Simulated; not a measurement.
Geometry relaxation, with input and output: C₂H₆InNO

System: C₂H₆InNO, SMILES C1[NH][InH][CH2]O1.
Method: RKS PBE0-D4/def2-SVP.

Figures and captions count atoms from 1; the log counts them from 0 in places.

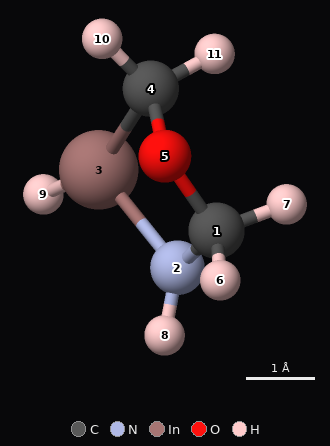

**Figure 1.** The structure as given in the input (ball-and-stick view, seen at a tilt; atoms are numbered from 1 in the order of the input). Sticks mark near contacts. Bond lengths as drawn: C–H 1.10 to 1.13 Å, C–In 2.23 Å, C–N 1.44 Å, C–O 1.40 to 1.44 Å, H–In 1.73 Å, H–N 1.02 Å and In–N 2.09 Å.

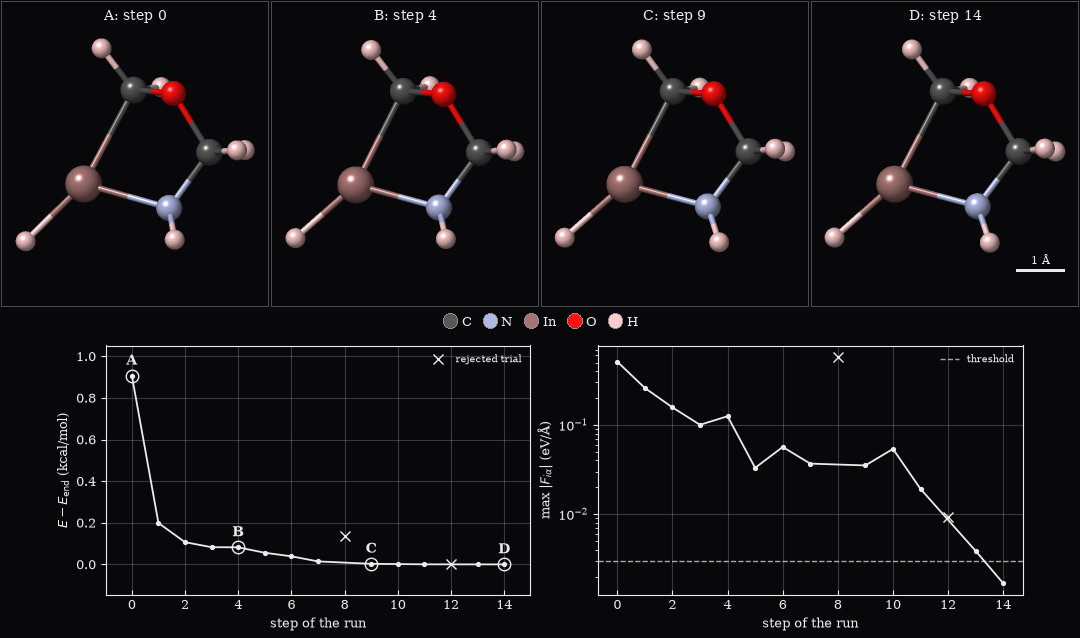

**Figure 2.** Frames of the relaxation (ball-and-stick view, seen at an oblique angle) above the curves, on which the letters mark them (the first geometry is step 0 here and step 1 in the log).

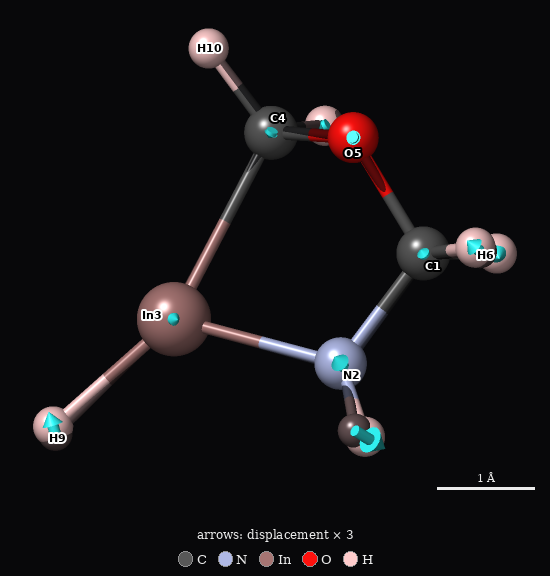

**Figure 3.** Start (faint) and end (solid) with the displacements as teal arrows, magnified 3 times (ball-and-stick view, seen at an oblique angle). The two geometries are laid on each other by the best rigid fit. The energy falls by 0.91 kcal/mol in 14 geometry steps. The largest force component goes from 0.51 to 0.0017 eV/Å. The line search rejected the trial steps at points 8, 12 (counted from 0) and went back. The largest move after the best rigid fit is that of H8, 0.16 Å. Largest moves by element: H 0.16 Å, N 0.07 Å, O 0.04 Å, C 0.03 Å, In 0.03 Å. Among the contacts that change: N2–In3 2.091 → 2.048 Å, In3–C4 2.226 → 2.193 Å, C1–O5 1.442 → 1.412 Å, In3–H9 1.725 → 1.705 Å. Among the angles that change: In3–N2–H8 126.8° → 132.5°, C4–In3–H9 159.0° → 155.2°, N2–In3–H9 120.4° → 123.8°. (Atoms are counted from 1 in the order of the input.)

These pictures come from the run below.

Input file:
```yaml
crystal:
  periodic: [false, false, false]
  atoms:
    - { symbol: C, position_ang: [-1.014021, 0.689232, -0.257986] }
    - { symbol: "N", position_ang: [-0.780562, 0.181784, 1.06837] }
    - { symbol: In, position_ang: [0.986341, -0.935856, 1.093306] }
    - { symbol: C, position_ang: [1.00197, -0.266383, -1.029878] }
    - { symbol: O, position_ang: [-0.372066, -0.109222, -1.272455] }
    - { symbol: H, position_ang: [-2.090143, 0.700181, -0.532649] }
    - { symbol: H, position_ang: [-0.619038, 1.736164, -0.375985] }
    - { symbol: H, position_ang: [-1.63289, -0.008084, 1.599749] }
    - { symbol: H, position_ang: [1.534761, -1.669221, 2.555369] }
    - { symbol: H, position_ang: [1.414146, -1.011764, -1.733514] }
    - { symbol: H, position_ang: [1.571502, 0.693178, -1.114328] }
basis:
  gaussian: { orbitals: def2-SVP }
hamiltonian:
  xc: pbe0
  dispersion: d4
output:
  forces: true
relax:
  f_tol: 0.003
  max_steps: 120
```

Run as:
```bash
dft run input.yaml --threads 1 --pin off --max-ram 2560MiB --backend cpu --events-out ev --progress --plain --runs-dir out
```

The program's output:
```
The last accepted step is kept in [file] (removed where the run ends without a failure and the disk answers)
Engine: dft, aarch64-unknown-linux-gnu
Functional definition: PBE0
  parameter a = 0.25
  parameter kappa = 0.804
  parameter beta = 0.06672455060314922
  exchange = (1 - a)*pbe_x(kappa = kappa, mu = beta*pi^2/3) + a*exact_x
  correlation = pbe_c(beta = beta)
1330 factors; integrals over basis functions are off by at most 3.7e-4 eV
mean field evaluation 1: about -10861.4369 eV, gradient 6.1e1 eV
mean field evaluation 2: about -10810.4824 eV, gradient 1.4e2 eV
mean field evaluation 4: about -10870.0012 eV, gradient 1.2e1 eV
mean field evaluation 8: about -10870.4035 eV, gradient 2.1e-1 eV
mean field evaluation 16: about -10870.4037 eV, gradient 8.2e-5 eV
mean field -10870.40367891 eV, -399.4799669758 hartree, gradient 8.2e-5 eV, S^2 0.000000; 0 other end points of the search recorded, 0 dependent functions left out
the calculation of the forces begins
reference -10870.40371366 eV, -399.4799682526 hartree; 27, 27 occupied and 85, 85 virtual orbitals, 1330 factors
relax step   1: F+E_penalty+E_count = -10870.60715128 eV  Δ(F+E_penalty+E_count) = +0.000e0 eV  max|allowed force component| = 5.110e-1 eV/Å  Δτ_max = 0.0000 Å  (27 SCF iters, accepted)
these checks for a lower state are left out or cut short: starts, cluster_reference, orbital_swaps, neighbouring_geometries, increment
1330 factors; integrals over basis functions are off by at most 3.6e-4 eV
mean field -10870.43337872 eV, -399.4810584235 hartree, gradient 2.2e-5 eV, S^2 0.000000; 0 other end points of the search recorded, 0 dependent functions left out
[... from here on the field's lines of each further geometry are left out, up to the last ...]
relax step   2: F+E_penalty+E_count = -10870.63785260 eV  Δ(F+E_penalty+E_count) = -3.070e-2 eV  max|allowed force component| = 2.592e-1 eV/Å  Δτ_max = 0.0624 Å  (31 SCF iters, accepted)
relax step   3: F+E_penalty+E_count = -10870.64185373 eV  Δ(F+E_penalty+E_count) = -4.001e-3 eV  max|allowed force component| = 1.571e-1 eV/Å  Δτ_max = 0.0236 Å  (31 SCF iters, accepted)
relax step   4: F+E_penalty+E_count = -10870.64289454 eV  Δ(F+E_penalty+E_count) = -1.041e-3 eV  max|allowed force component| = 1.003e-1 eV/Å  Δτ_max = 0.0066 Å  (25 SCF iters, accepted)
relax step   5: F+E_penalty+E_count = -10870.64291996 eV  Δ(F+E_penalty+E_count) = -2.541e-5 eV  max|allowed force component| = 1.251e-1 eV/Å  Δτ_max = 0.0188 Å  (31 SCF iters, accepted)
relax step   6: F+E_penalty+E_count = -10870.64405724 eV  Δ(F+E_penalty+E_count) = -1.137e-3 eV  max|allowed force component| = 3.300e-2 eV/Å  Δτ_max = 0.0169 Å  (25 SCF iters, accepted)
relax step   7: F+E_penalty+E_count = -10870.64479899 eV  Δ(F+E_penalty+E_count) = -7.418e-4 eV  max|allowed force component| = 5.656e-2 eV/Å  Δτ_max = 0.0399 Å  (30 SCF iters, accepted)
relax step   8: F+E_penalty+E_count = -10870.64585721 eV  Δ(F+E_penalty+E_count) = -1.058e-3 eV  max|allowed force component| = 3.682e-2 eV/Å  Δτ_max = 0.0445 Å  (30 SCF iters, accepted)
relax step   9: F+E_penalty+E_count = -10870.64048998 eV  Δ(F+E_penalty+E_count) = +5.367e-3 eV  max|allowed force component| = 5.796e-1 eV/Å  Δτ_max = 0.1087 Å  (30 SCF iters, rejected (line search))
relax step  10: F+E_penalty+E_count = -10870.64635914 eV  Δ(F+E_penalty+E_count) = -5.019e-4 eV  max|allowed force component| = 3.515e-2 eV/Å  Δτ_max = 0.0380 Å  (31 SCF iters, accepted)
relax step  11: F+E_penalty+E_count = -10870.64641206 eV  Δ(F+E_penalty+E_count) = -5.292e-5 eV  max|allowed force component| = 5.378e-2 eV/Å  Δτ_max = 0.0279 Å  (31 SCF iters, accepted)
relax step  12: F+E_penalty+E_count = -10870.64646382 eV  Δ(F+E_penalty+E_count) = -5.176e-5 eV  max|allowed force component| = 1.917e-2 eV/Å  Δτ_max = 0.0071 Å  (24 SCF iters, accepted)
relax step  13: F+E_penalty+E_count = -10870.64645875 eV  Δ(F+E_penalty+E_count) = +5.062e-6 eV  max|allowed force component| = 9.265e-3 eV/Å  Δτ_max = 0.0056 Å  (25 SCF iters, rejected (line search))
relax step  14: F+E_penalty+E_count = -10870.64647749 eV  Δ(F+E_penalty+E_count) = -1.367e-5 eV  max|allowed force component| = 3.873e-3 eV/Å  Δτ_max = 0.0027 Å  (24 SCF iters, accepted)
the calculation of the forces begins
reference -10870.44207334 eV, -399.4813779451 hartree; 27, 27 occupied and 85, 85 virtual orbitals, 1330 factors
relax step  15: F+E_penalty+E_count = -10870.64647950 eV  Δ(F+E_penalty+E_count) = -2.009e-6 eV  max|allowed force component| = 1.680e-3 eV/Å  Δτ_max = 0.0017 Å  (21 SCF iters, accepted)
1330 factors; integrals over basis functions are off by at most 3.5e-4 eV
mean field -10870.44203879 eV, -399.4813766753 hartree, gradient 4.3e-5 eV, S^2 0.000000; 1 other end points of the search recorded, 0 dependent functions left out
the calculation of the forces begins
reference -10870.44207334 eV, -399.4813779451 hartree; 27, 27 occupied and 85, 85 virtual orbitals, 1330 factors
Total energy: -10870.64651405 eV, -399.4888910025 hartree
Atom 0 at    -1.021793     0.664445    -0.274609 Å, force    -0.001680     0.000385     0.000339 eV/Å
Atom 1 at    -0.799272     0.125279     1.035872 Å, force     0.001413    -0.000531     0.000012 eV/Å
Atom 2 at     0.955954    -0.929481     1.089955 Å, force    -0.000029    -0.000249     0.000195 eV/Å
Atom 3 at     1.016031    -0.265685    -0.998868 Å, force    -0.000232    -0.000078    -0.000388 eV/Å
Atom 4 at    -0.346365    -0.082313    -1.265111 Å, force    -0.000102    -0.000176     0.000555 eV/Å
Atom 5 at    -2.087200     0.641051    -0.560968 Å, force     0.000085     0.000392    -0.000700 eV/Å
Atom 6 at    -0.678833     1.724453    -0.357279 Å, force     0.000000    -0.000208    -0.000037 eV/Å
Atom 7 at    -1.603218     0.144846     1.649093 Å, force    -0.000015     0.000256    -0.000246 eV/Å
Atom 8 at     1.555459    -1.704243     2.485287 Å, force     0.000031     0.000086    -0.000264 eV/Å
Atom 9 at     1.416833    -0.996600    -1.712259 Å, force     0.000278    -0.000225     0.000295 eV/Å
Atom 10 at     1.592406     0.678259    -1.091112 Å, force     0.000250     0.000347     0.000239 eV/Å
Dipole moment:     0.137360    -0.035515     0.237798 e Å
```

Trajectory as extended XYZ (Å, eV, eV/Å), 9 of the 15 frames kept, from step=1 to step=15:
```
11
Properties=species:S:1:pos:R:3:forces:R:3 step=1 energy=-10870.60715
C    -1.0140    0.6892   -0.2580    0.1508  -0.1421  -0.1181
N    -0.7806    0.1818    1.0684   -0.1209  -0.1593  -0.1103
In    0.9863   -0.9359    1.0933   -0.3632   0.3039  -0.0970
C     1.0020   -0.2664   -1.0299   -0.0638  -0.0661   0.0425
O    -0.3721   -0.1092   -1.2725    0.2029   0.2987   0.5110
H    -2.0901    0.7002   -0.5326    0.2927  -0.0150   0.0801
H    -0.6190    1.7362   -0.3760   -0.1138  -0.3142   0.0218
H    -1.6329   -0.0081    1.5997    0.3367   0.0867  -0.2383
H     1.5348   -1.6692    2.5554   -0.0231   0.0531  -0.2029
H     1.4141   -1.0118   -1.7335   -0.1156   0.2178   0.1350
H     1.5715    0.6932   -1.1143   -0.1828  -0.2636  -0.0239
11
Properties=species:S:1:pos:R:3:forces:R:3 step=3 energy=-10870.64185
C    -1.0093    0.6875   -0.2580    0.1003  -0.0835  -0.1571
N    -0.7914    0.1844    1.0641   -0.0484  -0.0350   0.0449
In    0.9607   -0.9002    1.0992   -0.0110   0.0099   0.0136
C     1.0015   -0.2692   -0.9998    0.0426   0.0071  -0.0529
O    -0.3630   -0.1007   -1.2530   -0.0626   0.0579   0.0958
H    -2.0742    0.6959   -0.5391   -0.0186   0.0071   0.0224
H    -0.6209    1.7260   -0.3715   -0.0169   0.0273   0.0210
H    -1.6410   -0.0053    1.5807   -0.0034   0.0218   0.0227
H     1.5645   -1.6784    2.4926    0.0012   0.0009   0.0042
H     1.4031   -1.0165   -1.6949    0.0060  -0.0081  -0.0183
H     1.5699    0.6765   -1.1201    0.0107  -0.0053   0.0036
11
Properties=species:S:1:pos:R:3:forces:R:3 step=5 energy=-10870.64292
C    -1.0095    0.6858   -0.2565    0.0734  -0.0673  -0.1251
N    -0.8001    0.1630    1.0591    0.0266   0.0191  -0.0070
In    0.9620   -0.8960    1.1000    0.0082  -0.0414   0.0101
C     1.0056   -0.2700   -1.0035   -0.0073   0.0348   0.0187
O    -0.3586   -0.0887   -1.2536   -0.0359   0.0126   0.0036
H    -2.0733    0.6968   -0.5418   -0.0266  -0.0010   0.0095
H    -0.6263    1.7271   -0.3514    0.0071   0.0575   0.0017
H    -1.6506    0.0051    1.5797   -0.0678  -0.0172   0.1038
H     1.5708   -1.6689    2.4953    0.0000   0.0091  -0.0075
H     1.3966   -1.0229   -1.6987    0.0096  -0.0145  -0.0096
H     1.5834    0.6688   -1.1285    0.0127   0.0082   0.0019
11
Properties=species:S:1:pos:R:3:forces:R:3 step=6 energy=-10870.64406
C    -1.0092    0.6824   -0.2609   -0.0087   0.0179  -0.0246
N    -0.8006    0.1622    1.0579    0.0149  -0.0247   0.0045
In    0.9584   -0.9024    1.0992    0.0036  -0.0066  -0.0043
C     1.0070   -0.2689   -1.0039   -0.0033  -0.0046   0.0330
O    -0.3580   -0.0893   -1.2549    0.0062  -0.0105  -0.0198
H    -2.0745    0.6919   -0.5429   -0.0098  -0.0064  -0.0051
H    -0.6308    1.7272   -0.3537    0.0050   0.0188  -0.0052
H    -1.6488    0.0182    1.5901   -0.0025   0.0055   0.0291
H     1.5716   -1.6723    2.4939   -0.0034   0.0030  -0.0066
H     1.4002   -1.0199   -1.7006   -0.0020   0.0014  -0.0026
H     1.5846    0.6708   -1.1243    0.0001   0.0061   0.0016
11
Properties=species:S:1:pos:R:3:forces:R:3 step=8 energy=-10870.64586
C    -1.0159    0.6728   -0.2700   -0.0023  -0.0298   0.0272
N    -0.7974    0.1418    1.0445    0.0176  -0.0122  -0.0027
In    0.9578   -0.9181    1.0921    0.0009  -0.0128   0.0222
C     1.0121   -0.2675   -1.0008    0.0031   0.0149  -0.0368
O    -0.3517   -0.0855   -1.2622    0.0125  -0.0077   0.0120
H    -2.0814    0.6614   -0.5519   -0.0161   0.0117  -0.0113
H    -0.6564    1.7256   -0.3564   -0.0048   0.0196  -0.0127
H    -1.6215    0.0881    1.6284   -0.0102   0.0155  -0.0071
H     1.5567   -1.6891    2.4913    0.0029   0.0021  -0.0112
H     1.4106   -1.0056   -1.7089   -0.0068   0.0085   0.0116
H     1.5871    0.6762   -1.1061    0.0031  -0.0100   0.0089
11
Properties=species:S:1:pos:R:3:forces:R:3 step=10 energy=-10870.64636
C    -1.0194    0.6670   -0.2722   -0.0013   0.0215  -0.0328
N    -0.7990    0.1312    1.0387   -0.0052  -0.0156   0.0351
In    0.9556   -0.9252    1.0912    0.0144  -0.0097   0.0025
C     1.0143   -0.2663   -0.9998   -0.0028  -0.0043   0.0029
O    -0.3486   -0.0841   -1.2638   -0.0016   0.0002   0.0026
H    -2.0849    0.6505   -0.5576   -0.0042  -0.0017  -0.0015
H    -0.6688    1.7241   -0.3569   -0.0045   0.0026  -0.0023
H    -1.6120    0.1229    1.6404    0.0031   0.0043  -0.0035
H     1.5583   -1.6976    2.4870   -0.0015   0.0001  -0.0021
H     1.4141   -0.9998   -1.7111    0.0025  -0.0025  -0.0002
H     1.5904    0.6772   -1.0959    0.0009   0.0051  -0.0007
11
Properties=species:S:1:pos:R:3:forces:R:3 step=11 energy=-10870.64641
C    -1.0221    0.6641   -0.2747   -0.0016   0.0127  -0.0221
N    -0.7991    0.1247    1.0350   -0.0448  -0.0042   0.0538
In    0.9560   -0.9312    1.0901   -0.0063   0.0124  -0.0082
C     1.0159   -0.2653   -0.9985   -0.0017  -0.0065   0.0008
O    -0.3465   -0.0824   -1.2655    0.0044   0.0006   0.0063
H    -2.0876    0.6408   -0.5614    0.0034  -0.0027   0.0020
H    -0.6797    1.7246   -0.3586   -0.0010  -0.0094   0.0067
H    -1.6031    0.1475    1.6501    0.0486  -0.0021  -0.0363
H     1.5567   -1.7055    2.4850   -0.0019  -0.0007   0.0009
H     1.4174   -0.9962   -1.7112    0.0006  -0.0005  -0.0053
H     1.5921    0.6788   -1.0903    0.0003   0.0006   0.0015
11
Properties=species:S:1:pos:R:3:forces:R:3 step=13 energy=-10870.64646 accepted=F
C    -1.0220    0.6647   -0.2742   -0.0045  -0.0001  -0.0026
N    -0.8010    0.1225    1.0353    0.0093   0.0022  -0.0044
In    0.9561   -0.9288    1.0897   -0.0022  -0.0031   0.0052
C     1.0162   -0.2657   -0.9989    0.0084   0.0041  -0.0048
O    -0.3457   -0.0800   -1.2654   -0.0032  -0.0046  -0.0022
H    -2.0869    0.6410   -0.5622   -0.0021   0.0042   0.0015
H    -0.6792    1.7249   -0.3546   -0.0022   0.0003   0.0023
H    -1.6042    0.1449    1.6494   -0.0017  -0.0001   0.0016
H     1.5565   -1.7024    2.4852    0.0002  -0.0004  -0.0002
H     1.4152   -0.9980   -1.7119    0.0019  -0.0004   0.0014
H     1.5950    0.6768   -1.0925   -0.0038  -0.0020   0.0022
11
Properties=species:S:1:pos:R:3:forces:R:3 step=15 energy=-10870.64648
C    -1.0218    0.6644   -0.2746   -0.0017   0.0004   0.0003
N    -0.7993    0.1253    1.0359    0.0014  -0.0005   0.0000
In    0.9560   -0.9295    1.0900    0.0000  -0.0002   0.0002
C     1.0160   -0.2657   -0.9989   -0.0002  -0.0001  -0.0004
O    -0.3464   -0.0823   -1.2651   -0.0001  -0.0002   0.0006
H    -2.0872    0.6411   -0.5610    0.0001   0.0004  -0.0007
H    -0.6788    1.7245   -0.3573    0.0000  -0.0002   0.0000
H    -1.6032    0.1448    1.6491    0.0000   0.0003  -0.0002
H     1.5555   -1.7042    2.4853    0.0000   0.0001  -0.0003
H     1.4168   -0.9966   -1.7123    0.0003  -0.0002   0.0003
H     1.5924    0.6783   -1.0911    0.0003   0.0003   0.0002
```

Results in brief:

```csv
quantity,value
outcome,converged
total energy,−10870.6465 eV
mean-field energy,−10870.4421 eV
largest force (length of the vector) at the end,0.002 eV/Å
hardware,"1 thread of Arm Neoverse V1, 24 GiB of memory available, shared host"
wall time,2 min
peak memory,0.28 GiB
```
